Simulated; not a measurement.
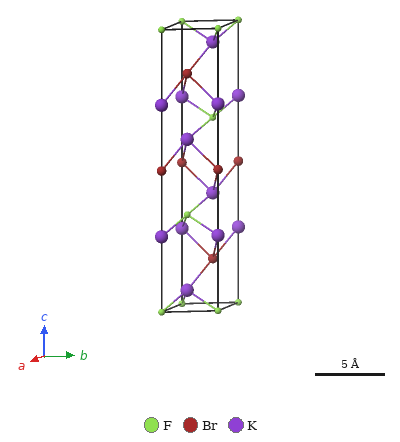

Figure 1. The structure as given in the input (ball-and-stick view of the cell 3 times as large as that of the calculation, set on its symmetry axes, seen slightly off an axis). Near neighbours in the crystal (not all of them lie inside the picture): F has 6 K at 2.78 Å; Br has 6 K at 3.20 Å; K has 3 Br at 3.20 Å and 3 F at 2.78 Å.

Wannier-function calculation of K₂BrF

System: K₂BrF (R-3m, 4 atoms in the cell).
Method: maximally localised Wannier functions of r2SCAN bands, plane waves, PAW, no spin polarisation.

The structure was built on a prototype by a generator; it need not be a known phase. The geometry comes from this level: r2SCAN. It belongs to a series of runs on one base structure; here: cation s and anion p, disentangled.

## Log
```
basis.fft_grid_basis auto: the FFT boxes are laid along the combinations [[1, 0, -1], [0, 1, -1], [0, 0, 1]] of the cell's own vectors, 4.178, 4.178 and 7.374 Å long. The dense box has 32×32×54 points. Along the cell's own vectors, as sized, it would have 54×54×54, 2.85 times as many. Of the 12 symmetry operations that the crystal satisfies within crystal.symmetry.tolerance (time reversal apart; of a slab, those that keep its plane) the dense box along the cell's own vectors carries 12, and the one as laid loses 8 of those. basis.fft_grid_basis: typed keeps the cell's own vectors: state it where this run's energies or levels are differenced outside the engine with another run's, or held beside a run that keeps those vectors.
scf.n_extra_bands = 8 over 16 filled bands (N_el = 32.0): the run solves 24 bands
Engine: dft, x86_64-unknown-linux-gnu
Pseudopotentials: kind: paw
Pseudopotential: F, paw, valence charge 7, recommended cutoff 500 eV (meta_gga), F.paw
Pseudopotential: Br, paw, valence charge 7, recommended cutoff 500 eV (meta_gga), Br.paw
Pseudopotential: K, paw, valence charge 9, recommended cutoff 500 eV (meta_gga), K.paw
Functional definition: r2SCAN
  parameter k0 = 0.174
  parameter k1 = 0.065
  parameter a1 = 4.9479
  exchange = r2scan_x(k0 = k0, k1 = k1, a1 = a1)
  correlation = r2scan_c
Crystal: 4 atoms, lattice volume = 105.348 Å³
Basis set: ecut = 500 eV, 2701 PW (Γ), FFT grids on a1−a3, a2−a3, a3, exchange–correlation on 128×128×216 points (64 copies of the dense FFT grid, shifted against one another)
Bands: 24, of which v1, the nominal top of the filled ones, is band 16 counted from 1 (15 counted from 0)
Symmetry: 12 space group operations
Space group: R-3m (ITA 166), of the structure as read, at distance tolerance 4.7e-5 Å
k-points: 32 of 216
Non-local potential: F, projectors of the file, l = 0: 2, l = 1: 2, l = 2: 1
Non-local potential: Br, projectors of the file, l = 0: 2, l = 1: 2, l = 2: 2
Non-local potential: K, projectors of the file, l = 0: 3, l = 1: 2, l = 2: 2
PAW form: soft (Blöchl's): semilocal exchange-correlation on the pseudo side does not see the compensation charge
PAW frozen core: F, regenerated for the run's functional (the file was generated under x = pbe(κ = 0.804, μ = 0.2195149727645171), c = pbe(β = 0.06672455060314922))
PAW frozen core: Br, regenerated for the run's functional (the file was generated under x = pbe(κ = 0.804, μ = 0.2195149727645171), c = pbe(β = 0.06672455060314922))
PAW frozen core: K, regenerated for the run's functional (the file was generated under x = pbe(κ = 0.804, μ = 0.2195149727645171), c = pbe(β = 0.06672455060314922))
PAW one-centre angular grid: F, 302 points (default); XC on 160 Gauss nodes
PAW one-centre angular grid: Br, 302 points (default); XC on 160 Gauss nodes
PAW one-centre angular grid: K, 302 points (default); XC on 160 Gauss nodes
Initial density: superposition of atomic densities (neutral atoms: chi_scale 0, normalization atom), corrected by the library's trained network
Initial wavefunctions: pseudopotential atomic-orbital guess
Functional: x = r2scan, c = r2scan; τ floored in thin density (d = 2e-4 eV/Å³)
SCF iter   1: F=—  HF=-6694.166740 eV  |F-HF|=—  |Δ(HF+E_count)|=         —  Δρ=4.89e-3  dr2=2.64e-2  dr2_τ=2.69e-2  ethr=1.77e-3  ⟨swp⟩=4.8  Hψ=3278  notcnv=0  defer=167
preconditioner: auto → Resta (q_TF=auto, 2.237 Å⁻¹)  ε∞=2.3  [insulator: Δε(μ)=4.899 eV  Ē_g=15.984 eV  n_scr=22 (ndim 8)  ℏωp=18.4 eV  f_vac=0.071  ε∞_Penn≈2.3]
SCF iter   2: F=—  HF=-6694.220700 eV  |F-HF|=—  |Δ(HF+E_count)|=   5.40e-2  Δρ=2.29e-3  dr2=2.99e-3  dr2_τ=4.80e-4  ethr=8.26e-5  ⟨swp⟩=3.0  Hψ=1644  notcnv=0  defer=192
SCF iter   3: F=—  HF=-6694.220273 eV  |F-HF|=—  |Δ(HF+E_count)|=   4.27e-4  Δρ=7.73e-4  dr2=6.75e-4  dr2_τ=5.09e-5  ethr=9.34e-6  ⟨swp⟩=3.0  Hψ=1207  notcnv=0  defer=192
SCF iter   4: F=—  HF=-6694.220129 eV  |F-HF|=—  |Δ(HF+E_count)|=   1.44e-4  Δρ=2.52e-4  dr2=4.89e-5  dr2_τ=5.35e-6  ethr=2.11e-6  ⟨swp⟩=3.0  Hψ=1183  notcnv=0  defer=192
SCF iter   5: F=—  HF=-6694.220140 eV  |F-HF|=—  |Δ(HF+E_count)|=   1.16e-5  Δρ=5.99e-5  dr2=3.72e-6  dr2_τ=4.37e-7  ethr=1.53e-7  ⟨swp⟩=2.0  Hψ=1150  notcnv=0  defer=178
SCF iter   6: F=—  HF=-6694.220141 eV  |F-HF|=—  |Δ(HF+E_count)|=   7.10e-7  Δρ=1.41e-5  dr2=2.02e-7  dr2_τ=2.72e-8  ethr=1.16e-8  ⟨swp⟩=3.0  Hψ=1256  notcnv=0  defer=179
SCF iter   7: F=-6694.220141 eV  HF=-6694.220141 eV  |F-HF|=2.04e-9  |Δ(HF+E_count)|=   1.45e-7  Δρ=2.78e-6  dr2=9.20e-9  dr2_τ=5.84e-10  ethr=3.13e-10  ⟨swp⟩=9.3  Hψ=4061  notcnv=0
SCF 1 converged in 7 iterations: F = -6694.220141 eV  dr2 = 9.20e-9
  greatest PAW one-centre occupation: 0.989 electrons in one spin orbital (limit 2), on the K atom at site 3 (counted from 0), in its partial waves of l = 0
NSCF: frozen V_eff on 73 k-points
NSCF: frozen V_eff on 35 k-points
the Wannier pass solved 35 of the 216 points of its mesh, and has the states at the others by symmetry: states obtained by the crystal's operations at points that were solved too leave a residual of 4.68e-13 eV (read by the count's bands and the next), within 8.33e-6 eV
NSCF: frozen V_eff on 35 k-points
the Wannier pass solved 35 of the 216 points of its mesh, and has the states at the others by symmetry: states obtained by the crystal's operations at points that were solved too leave a residual of 5.89e-13 eV (read by the count's bands and the next), within 8.33e-6 eV
NSCF: frozen V_eff on 35 k-points
the Wannier pass solved 35 of the 216 points of its mesh, and has the states at the others by symmetry: states obtained by the crystal's operations at points that were solved too leave a residual of 3.78e-13 eV (read by the count's bands and the next), within 8.33e-6 eV
SCF converged after 7 iterations
Free energy (F): -6694.220141 eV
Harris-Foulkes:  -6694.220141 eV  (|F-HF|=2.04e-9)
Internal energy: -6694.220141 eV  (E = F + TS)
E sigma→0 (E₀):  -6694.220141 eV
Fermi energy:    2.001834 eV
--- Per-component energies (eV) ---
  E_band       = -281.122174
  E_kinetic    = 852.436975
  E_local      = -2062.745030  (includes V_loc(G=0)·N_el)
  E_nonlocal   = 167.740110
  E_hartree    = 730.625257
  E_xc         = -600.426797
  E_vxc        = -607.246058  (∫ρ·V_xc dr)
  E_paw        = -4048.490827  (= ΣΔE_a)
  E_vpaw       = -129.712799  (= ΣTr[D̂ρ^β])
  E_aug_tail   = 0.001019  (compensation charges beyond the density's cutoff)
  E_vtau       = 37.151339  (kinetic-family band-sum trace: ∫τ·v_τ [+ j·A + Jᵃ·Aᵃ] dr)
  E_ewald      = -1732.778893
  E_core_change = -0.581955  (= ΣΔE_core)
  E_smearing   = -0.000000  (= −TS)
  E_closure    = -0.000000  (closes the sum)
  Σ components = -6694.220141   (vs F -6694.220141, Δ=0.00e0)
--- Band table (eV; the first three rows and the last of 32) ---
  k-point 0: bands = ["-27.1901", "-27.1356", "-19.5367", "-11.2864", "-9.8490", "-9.8490", "-9.7982", "-9.7966", "-9.7966", "-9.7300", "-0.2228", "-0.0502", "-0.0502", "1.0734", "2.0018", "2.0018", "6.7267", "9.5072", "9.8540", "10.5977", "10.5977", "11.5573", "11.8776", "11.8776"]
  k-point 1: bands = ["-27.1823", "-27.1350", "-19.5409", "-11.2343", "-9.9342", "-9.8916", "-9.8713", "-9.7977", "-9.7856", "-9.6550", "-0.1449", "-0.0654", "-0.0412", "1.0620", "1.5691", "1.9155", "7.2993", "9.8137", "9.8482", "10.3792", "11.0447", "11.3321", "11.8409", "11.9848"]
  k-point 2: bands = ["-27.1649", "-27.1357", "-19.5494", "-11.1279", "-10.0476", "-9.9702", "-9.9093", "-9.8062", "-9.8040", "-9.6298", "-0.1607", "-0.0250", "0.0220", "0.9000", "1.1000", "1.7551", "8.3835", "9.2968", "9.6519", "10.9135", "11.4158", "11.8142", "11.8385", "12.4108"]
  k-point 31: bands = ["-27.1879", "-27.1378", "-19.5367", "-11.2664", "-10.0111", "-9.8493", "-9.8493", "-9.7964", "-9.7964", "-9.5300", "-0.0683", "-0.0424", "-0.0424", "0.7763", "1.9874", "1.9874", "8.1204", "8.3797", "9.1025", "11.2317", "11.2317", "11.3843", "11.3843", "11.5779"]
Wannier search: line search 1 of at most 3000: gauge-dependent spread (as the search counts it) 0.2605361 Å², largest recent change 1.1e0 Å² and fall left 5.7e-4 Å² against conv_tol 1.0e-8 Å², 0 stops escaped
```

## File wannier.spreads.toml
```
omega_i_ang2 = 14.161251154435547
omega_d_ang2 = 0.018090373397139092
omega_od_ang2 = 0.23914933704897146
omega_total_ang2 = 14.418490864881658
least_projectability = 0.06620777313373707
b_vectors_match_mmn = true
n_iter = 25
converged = true
rejected_fitted_steps = 0
dis_converged = true
dis_n_iter = 1176
dis_n_moved = 0
dis_level_miss = 0.008665852908542153

[[wannier]]
r = [2.0890765099651647, 1.2061288853691776, 6.968293423469253]
spread = 0.6819006602299567

[[wannier]]
r = [2.0890765099785336, 1.2061288854110541, 6.968293423525317]
spread = 0.6819097774240532

[[wannier]]
r = [2.0890765100122386, 1.2061288854375876, 6.968293423481654]
spread = 0.6819168716336534

[[wannier]]
r = [0.000000000012372105478901139, -0.000000000005849194454806602, 10.452440135259046]
spread = 1.7189267062962585

[[wannier]]
r = [0.000000000013994270417161734, -0.000000000002106994919755342, 10.452440135254205]
spread = 1.7189267298346778

[[wannier]]
r = [0.0000000000009833966229461577, -0.0000000000030748272279821474, 10.452440135273095]
spread = 1.7498563344249476

[[wannier]]
r = [0.0000040972981238727775, -0.000002372501564328253, 5.65376028611578]
spread = 3.592526890428978

[[wannier]]
r = [-0.000004102146801952821, 0.0000023740455286087046, 15.251119983964106]
spread = 3.592526894610387

[[curvature_check]]
after_line_search = 10
omega_tilde_before_ang2 = 0.25746938129469377
krylov_steps = 26
lowest_ritz_value_ang2 = -0.0006550572633983382
residual_ang2 = 1.4375846507379758e-18
settled = true
first_negative_step = 4
curvature_along_ang2 = -0.0009009268752111476
angle_rad = 0.37465646140334025
omega_tilde_after_ang2 = 0.25736485896752653
outcome = "escaped"

[[curvature_check]]
after_line_search = 25
omega_tilde_before_ang2 = 0.25723971044611055
krylov_steps = 19
lowest_ritz_value_ang2 = 0.0022233405875898833
residual_ang2 = 5.285588542285077e-12
settled = true
outcome = "no-negative-curvature"
```

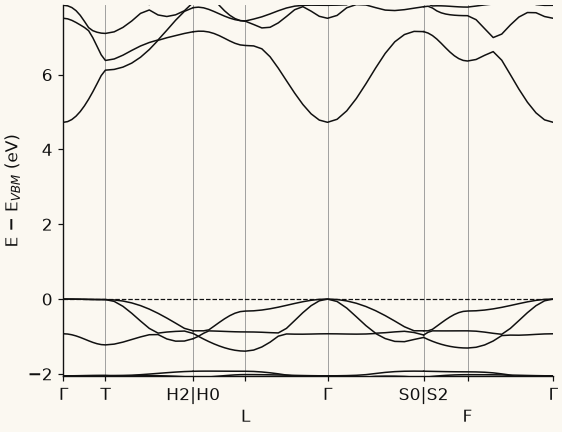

Figure 2. Band structure along Γ–T–H2|H0–L–Γ–S0|S2–F–Γ, with energies from the valence-band top. There is a gap of 4.72 eV on this path, direct, at Γ.

This output came from the following input.

## The input
```yaml
crystal:
  lattice:
    - [2.08907651, 1.2061288854, 6.9682934235]
    - [-2.08907651, 1.2061288854, 6.9682934235]
    - [0.0, -2.4122577708, 6.9682934235]
  atoms:
    - { symbol: F, position: [1.0, 0.0, 0.0] }
    - { symbol: Br, position: [0.5, 0.5, 0.5] }
    - { symbol: K, position: [0.2671398778, 0.2671398778, 0.2671398778] }
    - { symbol: K, position: [0.7328601222, 0.7328601222, 0.7328601222] }
kpoints:
  mp_grid: { grid: [6, 6, 6] }
  band_path:
    path:
      - [[0.0, 0.0, 0.0], [0.5, 0.5, 0.5], [0.8133603325893, 0.1866396674107, 0.5]]
      - [[0.5, -0.1866396674107, 0.1866396674107], [0.5, 2.097376829565e-17, 5.631326475636e-17], [0.0, 0.0, 0.0], [0.3433198337053, -0.3433198337053, -3.344458737085e-18]]
      - [[0.6566801662947, -2.87314563301e-17, 0.3433198337053], [0.5, -9.941044925151e-17, 0.5], [0.0, 0.0, 0.0]]
    npoints: 10
hamiltonian:
  xc: r2scan
scf:
  occupations: { method: fixed }
  n_extra_bands: 8
output:
  forces: false
  stress: false
  eigenvalues: true
  wannier:
    kmesh: [6, 6, 6]
    projections:
      - { species: K, l: s, shell: 4 }
      - { species: F, l: p, shell: 2 }
      - { species: Br, l: p, shell: 4 }
    minimise: true
    write_hr: true
    conv_tol: 1.0e-08
    max_iter: 3000
    disentanglement: { window: [-8.0, 18.73], frozen_window: [-5.0, 7.53] }
```

## File wannier.win
```
! dft wannier90 interface
! projections by site (counted from 0) and shell: 2 4S, 3 4S, 0 2P, 1 4P
! states of the run's bands (counted from 1): 1-36
num_bands = 36
num_wann  = 8
num_iter  = 2000
conv_tol = 1e-8
conv_window = 5
dis_win_min = -8.0
dis_win_max = 18.73
dis_froz_min = -5.0
dis_froz_max = 7.53
dis_num_iter = 10000
guiding_centres = true
write_hr = true

begin unit_cell_cart
Ang
         2.08907650999461       1.2061288854031122             6.9682934235
        -2.08907650999461       1.2061288854031122             6.9682934235
                      0.0      -2.4122577708062236             6.9682934235
end unit_cell_cart

begin atoms_frac
F                        1.0                      0.0                      0.0
Br                       0.5                      0.5                      0.5
K               0.2671398778             0.2671398778             0.2671398778
K               0.7328601222             0.7328601222             0.7328601222
end atoms_frac

mp_grid = 6 6 6
```

Run as:
```bash
dft run input.yaml --threads 4 --pin off --max-ram 3686MiB --backend cpu --events-out ev --progress --plain --runs-dir out
```

## Results in brief

- outcome: converged
- space group (tolerance 0.01 Å): R-3m (166)
- electrons treated: 32
- free energy: −6694.2201 eV
- total spread of the Wannier functions: 14.418 Å²
- Fermi energy: 2.002 eV
- gap on the k-point mesh: 4.72 eV
- hardware: 4 threads of Intel Xeon @ 2.80GHz (Skylake/Cascade Lake), 24 GiB of memory available, shared host
- wall time: 15 s (CPU time 55 s)
- peak memory: 0.94 GiB
